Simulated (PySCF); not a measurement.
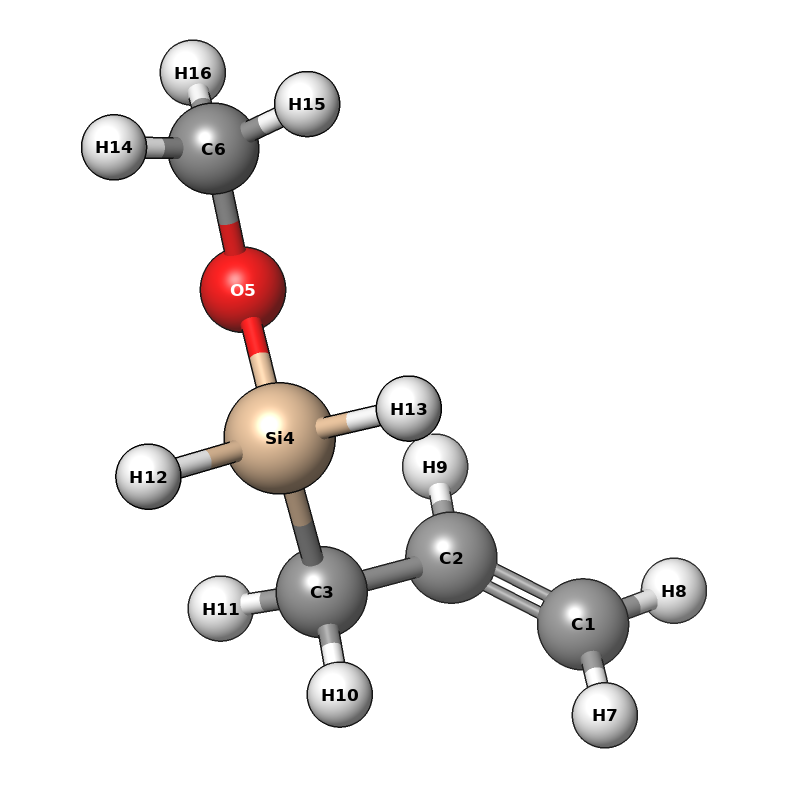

The geometry was computed by an optimisation with PBE0-D3(BJ)/def2-SVP. No frequency run is at hand to confirm it as a minimum. Method: B3LYP/pcJ-1 indirect spin-spin coupling, non-relativistic, gas phase (PySCF 2.14.0). Isotopes: 13C, 1H, 17O, 29Si.

Give the spin–spin coupling constants of these pairs, with the number of bonds between them: C3/Si4, Si4/H13, Si4/O5, C2/Si4, C1/Si4, Si4/H9, Si4/H16, Si4/H15, Si4/H14.

```json
{"pair": "C3, Si4", "bonds apart": "1", "J (Hz)": "−59.7"}
{"pair": "Si4, H13", "bonds apart": "1", "J (Hz)": "−223.8"}
{"pair": "Si4, O5", "bonds apart": "1", "J (Hz)": "−34.5"}
{"pair": "C2, Si4", "bonds apart": "2", "J (Hz)": "7.2"}
{"pair": "C1, Si4", "bonds apart": "3", "J (Hz)": "−6.4"}
{"pair": "Si4, H9", "bonds apart": "3", "J (Hz)": "−2.9"}
{"pair": "Si4, H16", "bonds apart": "3", "J (Hz)": "−15.8"}
{"pair": "Si4, H15", "bonds apart": "3", "J (Hz)": "−1.7"}
{"pair": "Si4, H14", "bonds apart": "3", "J (Hz)": "−1.7"}
```

Timing: a run of the B3LYP/pcJ-1 indirect spin-spin coupling calculation behind this (16 atoms in its input) needed 72 s of wall time on one thread of Arm Neoverse V2, with a peak memory of 1.1 GiB. The host was shared with other jobs.
